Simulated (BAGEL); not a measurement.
# AlHBrO (SMILES [OH][Al][Br]) at 4 levels

Wanted: a comparison of 4 runs (UHF/STO-3G, UHF/3-21G, UHF/6-31G*, UHF/def2-SVP) of AlHBrO. 

The calculation is run with BAGEL 1.2.2.

12 further runs of the same task are left out: 8 for a known fault of the program, 2 that didn't finish, 2 set aside as unsound or not needed.

### 1 Starting point

The species is AlHBrO (4 atoms), meant as a doublet with charge 0. SMILES: `[OH][Al][Br]`. The coordinates come from a PBE0-D4/def2-TZVP relaxation.

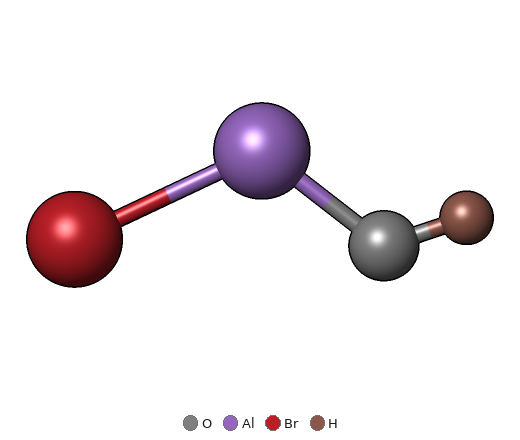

The structure, seen from a chosen angle (oxygen grey, aluminium purple, bromine red, hydrogen brown).

### 2 The energy at UHF/STO-3G (density fitting with qzvpp-jkfit) (run 1)

job.json reads:

```json
{ "bagel" : [

{
  "title" : "molecule",
  "basis" : "sto-3g",
  "df_basis" : "qzvpp-jkfit",
  "angstrom" : true,
  "geometry" : [
    { "atom" : "O", "xyz" : [   -0.417900,    0.558200,   -0.729100 ] },
    { "atom" : "Al", "xyz" : [   -0.100700,   -0.215000,    0.745000 ] },
    { "atom" : "Br", "xyz" : [    1.740900,   -1.539700,    0.836000 ] },
    { "atom" : "H", "xyz" : [   -1.166700,    1.136400,   -0.872200 ] }
  ]
},
{
  "title" : "uhf",
  "nopen" : 1
},
{
  "title" : "print",
  "file" : "orbitals.molden",
  "orbitals" : true
}

]}
```

The run is started by

```sh
BAGEL_NUM_THREADS=1 BAGEL job.json > job.out
```

Output:

```text
* using 1 threads per process

  ===============================================================
  ===============================================================

  *** Geometry ***

  { "atom" : "O", "xyz" : [     -0.789717,      1.054845,     -1.377799 ] },
  { "atom" : "Al", "xyz" : [     -0.190295,     -0.406291,      1.407846 ] },
  { "atom" : "Br", "xyz" : [      3.289824,     -2.909611,      1.579811 ] },
  { "atom" : "H", "xyz" : [     -2.204743,      2.147485,     -1.648219 ] },

  Number of auxiliary basis functions:      489

  Since a DF basis is specified, we compute 2- and 3-index integrals:
    o Being stored without compression. Storage requirement is 0.004 GB

  Number of basis functions:       33
  Number of electrons      :       57

    * METHOD: MOLECULE                             0.15

  *** Open-shell HF ***

  === Nuclear Repulsion ===
   193.8399248769

      * DIIS with orbital gradients will be used.

  === UHF iteration (sto-3g) ===
      0      -2858.05511372          0.02818708           0.05
      1      -2858.14255543          0.01027188           0.05
      2      -2858.15383016          0.00359288           0.05
      3      -2858.15544497          0.00082734           0.05
      4      -2858.15593381          0.00021617           0.05
      5      -2858.15598342          0.00007354           0.06
      6      -2858.15599134          0.00002932           0.05
      7      -2858.15599262          0.00000700           0.06
      8      -2858.15599269          0.00000287           0.05
      9      -2858.15599272          0.00000093           0.05
     10      -2858.15599272          0.00000020           0.05
     11      -2858.15599272          0.00000007           0.05
     12      -2858.15599272          0.00000003           0.05
     13      -2858.15599272          0.00000001           0.05
    * SCF iteration converged.

    * S^2 (UHF) is 0.7570

    * Permanent dipole moment:
           (    1.560714,    -0.875223,    -0.584871) a.u.

    * METHOD: UHF                                  0.86

    * METHOD: PRINT                                0.00

  ===============================================================
```

It took 1.3 s on 1 thread of Intel Xeon Platinum 8488C (Sapphire Rapids), shared host; peak memory 0.079 GiB.

### 3 A single-point energy at UHF/3-21G (density fitting with qzvpp-jkfit) (run 2)

input.json reads:

```json
{ "bagel" : [

{
  "title" : "molecule",
  "basis" : "3-21g",
  "df_basis" : "qzvpp-jkfit",
  "angstrom" : false,
  "geometry" : [
    { "atom" : "O", "xyz" : [ -0.78971655,  1.05484512, -1.37779932 ] },
    { "atom" : "Al", "xyz" : [ -0.19029542, -0.40629112,  1.40784596 ] },
    { "atom" : "Br", "xyz" : [  3.28982421, -2.90961131,  1.57981104 ] },
    { "atom" : "H", "xyz" : [ -2.20474347,  2.14748477, -1.64821913 ] }
  ]
},
{
  "title" : "uhf",
  "nopen" : 1
},
{
  "title" : "print",
  "file" : "orbitals.molden",
  "orbitals" : true
}

]}
```

The run is started by

```sh
BAGEL_NUM_THREADS=1 BAGEL input.json > input.out
```

Output:

```text
* using 1 threads per process

  ===============================================================
  ===============================================================

  *** Geometry ***

  { "atom" : "O", "xyz" : [     -0.789717,      1.054845,     -1.377799 ] },
  { "atom" : "Al", "xyz" : [     -0.190295,     -0.406291,      1.407846 ] },
  { "atom" : "Br", "xyz" : [      3.289824,     -2.909611,      1.579811 ] },
  { "atom" : "H", "xyz" : [     -2.204743,      2.147485,     -1.648219 ] },

  Number of auxiliary basis functions:      489

  Since a DF basis is specified, we compute 2- and 3-index integrals:
    o Being stored without compression. Storage requirement is 0.008 GB

  Number of basis functions:       46
  Number of electrons      :       57

    * METHOD: MOLECULE                             0.18

  *** Open-shell HF ***

  === Nuclear Repulsion ===
   193.8399250872

      * DIIS with orbital gradients will be used.

  === UHF iteration (3-21g) ===
      0      -2875.59726383          0.05701736           0.08
      1      -2875.69078543          0.04051699           0.08
      2      -2875.72673892          0.02744882           0.08
      3      -2875.75203943          0.00125620           0.08
      4      -2875.75264876          0.00044339           0.08
      5      -2875.75277421          0.00012262           0.08
      6      -2875.75278850          0.00004468           0.08
      7      -2875.75279218          0.00001795           0.08
      8      -2875.75279275          0.00000614           0.08
      9      -2875.75279279          0.00000258           0.08
     10      -2875.75279279          0.00000095           0.08
     11      -2875.75279279          0.00000051           0.08
     12      -2875.75279280          0.00000021           0.08
     13      -2875.75279280          0.00000010           0.08
     14      -2875.75279280          0.00000005           0.08
     15      -2875.75279280          0.00000003           0.10
     16      -2875.75279280          0.00000001           0.11
     17      -2875.75279280          0.00000000           0.09
    * SCF iteration converged.

    * S^2 (UHF) is 0.7544

    * Permanent dipole moment:
           (    1.405001,    -0.824479,    -0.428579) a.u.

    * METHOD: UHF                                  1.69

    * METHOD: PRINT                                0.00

  ===============================================================
```

Run time: 2.1 s. Hardware: 1 thread of Intel Xeon Platinum 8488C (Sapphire Rapids), shared host; peak memory 0.081 GiB.

### 4 A single-point energy at UHF/6-31G(d) (density fitting with qzvpp-jkfit, spherical functions) (run 3)

input.json reads:

```json
{ "bagel" : [

{
  "title" : "molecule",
  "basis" : "6-31gs.json",
  "df_basis" : "qzvpp-jkfit",
  "angstrom" : false,
  "geometry" : [
    { "atom" : "O", "xyz" : [    -0.78971655,     1.05484512,    -1.37779932 ] },
    { "atom" : "Al", "xyz" : [    -0.19029542,    -0.40629112,     1.40784596 ] },
    { "atom" : "Br", "xyz" : [     3.28982421,    -2.90961131,     1.57981104 ] },
    { "atom" : "H", "xyz" : [    -2.20474347,     2.14748477,    -1.64821913 ] }
  ]
},

{ "title" : "uhf", "nopen" : 1 },

{ "title" : "print", "file" : "orbitals.molden", "orbitals" : true }

]}
```

The basis set 6-31G* is read from a file made from the Basis Set Exchange's data (not shown).

The run is started by

```sh
BAGEL_NUM_THREADS=1 BAGEL input.json > input.out
```

Output:

```text
* using 1 threads per process

  ===============================================================
  ===============================================================

  *** Geometry ***

  { "atom" : "O", "xyz" : [     -0.789717,      1.054845,     -1.377799 ] },
  { "atom" : "Al", "xyz" : [     -0.190295,     -0.406291,      1.407846 ] },
  { "atom" : "Br", "xyz" : [      3.289824,     -2.909611,      1.579811 ] },
  { "atom" : "H", "xyz" : [     -2.204743,      2.147485,     -1.648219 ] },

  Number of auxiliary basis functions:      489

  Since a DF basis is specified, we compute 2- and 3-index integrals:
    o Being stored without compression. Storage requirement is 0.017 GB

  Number of basis functions:       66
  Number of electrons      :       57

    * METHOD: MOLECULE                             0.23

  *** Open-shell HF ***

  === Nuclear Repulsion ===
   193.8399250872

      * DIIS with orbital gradients will be used.

  === UHF iteration (6-31gs.json) ===
      0      -2889.32314345          0.04669935           0.12
      1      -2889.43507558          0.03607996           0.12
      2      -2889.49184485          0.02503952           0.12
      3      -2889.54116491          0.00123812           0.14
      4      -2889.54222018          0.00052380           0.12
      5      -2889.54240194          0.00020579           0.12
      6      -2889.54245121          0.00004979           0.12
      7      -2889.54245772          0.00001827           0.12
      8      -2889.54245895          0.00000939           0.12
      9      -2889.54245932          0.00000390           0.12
     10      -2889.54245938          0.00000092           0.12
     11      -2889.54245938          0.00000040           0.15
     12      -2889.54245938          0.00000017           0.17
     13      -2889.54245938          0.00000008           0.12
     14      -2889.54245938          0.00000005           0.12
     15      -2889.54245938          0.00000003           0.12
     16      -2889.54245938          0.00000001           0.13
     17      -2889.54245938          0.00000001           0.14
    * SCF iteration converged.

    * S^2 (UHF) is 0.7538

    * Permanent dipole moment:
           (    1.169051,    -0.686694,    -0.354791) a.u.

    * METHOD: UHF                                  2.50

    * METHOD: PRINT                                0.01

  ===============================================================
```

Wall time 3.3 s (1 thread of Intel Xeon Platinum 8488C (Sapphire Rapids), shared host); peak memory 0.1 GiB.

### 5 A single-point energy at UHF/def2-SVP (density fitting with qzvpp-jkfit) (run 4)

input.json reads:

```json
{ "bagel": [

{
  "title": "molecule",
  "basis": "svp",
  "df_basis": "qzvpp-jkfit",
  "angstrom": false,
  "geometry": [
    { "atom": "O", "xyz": [ -0.78971655,  1.05484512, -1.37779932 ] },
    { "atom": "Al", "xyz": [ -0.19029542, -0.40629112,  1.40784596 ] },
    { "atom": "Br", "xyz": [  3.28982421, -2.90961131,  1.57981104 ] },
    { "atom": "H", "xyz": [ -2.20474347,  2.14748477, -1.64821913 ] }
  ]
},
{
  "title": "uhf",
  "nopen": 1
},
{
  "title": "print",
  "file": "orbitals.molden",
  "orbitals": true
}

]}
```

The run is started by

```sh
BAGEL_NUM_THREADS=1 BAGEL input.json > input.out
```

Output:

```text
* using 1 threads per process

  ===============================================================
  ===============================================================

  *** Geometry ***

  { "atom" : "O", "xyz" : [     -0.789717,      1.054845,     -1.377799 ] },
  { "atom" : "Al", "xyz" : [     -0.190295,     -0.406291,      1.407846 ] },
  { "atom" : "Br", "xyz" : [      3.289824,     -2.909611,      1.579811 ] },
  { "atom" : "H", "xyz" : [     -2.204743,      2.147485,     -1.648219 ] },

  Number of auxiliary basis functions:      489

  Since a DF basis is specified, we compute 2- and 3-index integrals:
    o Being stored without compression. Storage requirement is 0.019 GB

  Number of basis functions:       69
  Number of electrons      :       57

    * METHOD: MOLECULE                             0.21

  *** Open-shell HF ***

  === Nuclear Repulsion ===
   193.8399250872

      * DIIS with orbital gradients will be used.

  === UHF iteration (svp) ===
      0      -2889.22050311          0.04408410           0.14
      1      -2889.32446879          0.03454627           0.13
      2      -2889.37747848          0.02378856           0.12
      3      -2889.42281516          0.00115458           0.12
      4      -2889.42372580          0.00045312           0.12
      5      -2889.42388121          0.00017968           0.12
      6      -2889.42391606          0.00004874           0.12
      7      -2889.42392179          0.00001710           0.13
      8      -2889.42392281          0.00000813           0.12
      9      -2889.42392311          0.00000358           0.13
     10      -2889.42392316          0.00000086           0.13
     11      -2889.42392316          0.00000032           0.13
     12      -2889.42392316          0.00000015           0.13
     13      -2889.42392317          0.00000007           0.13
     14      -2889.42392316          0.00000004           0.13
     15      -2889.42392316          0.00000002           0.13
     16      -2889.42392317          0.00000001           0.13
     17      -2889.42392316          0.00000001           0.13
    * SCF iteration converged.

    * S^2 (UHF) is 0.7536

    * Permanent dipole moment:
           (    1.080889,    -0.624845,    -0.354959) a.u.

    * METHOD: UHF                                  2.47

    * METHOD: PRINT                                0.01

  ===============================================================
```

Wall time 3 s (1 thread of Intel Xeon Platinum 8488C (Sapphire Rapids), shared host); peak memory 0.1 GiB.

### 6 All runs side by side

```csv
run,level,energy (Eh),dipole moment (D),⟨S²⟩,wall time
1,UHF/STO-3G (density fitting with qzvpp-jkfit),-2858.155993,4.78,0.757,1.3 s
2,UHF/3-21G (density fitting with qzvpp-jkfit),-2875.752793,4.28,0.754,2.1 s
3,"UHF/6-31G* (density fitting with qzvpp-jkfit, spherical functions)",-2889.542459,3.56,0.754,3.3 s
4,UHF/def2-SVP (density fitting with qzvpp-jkfit),-2889.423923,3.30,0.754,3 s
```

### 7 Outcome

| quantity | value |
| --- | --- |
| run 4: total energy | -2889.42392 Eh |
| run 4: dipole moment | 3.30 D |
| run 4: ⟨S²⟩ | 0.754 |

In words: The dipole moment (its size) runs from 3.30 D (UHF/def2-SVP) to 4.78 D (UHF/STO-3G). In run 1 the basis is minimal, so the values are rough. All runs together took 9.7 s, the longest 3.3 s.
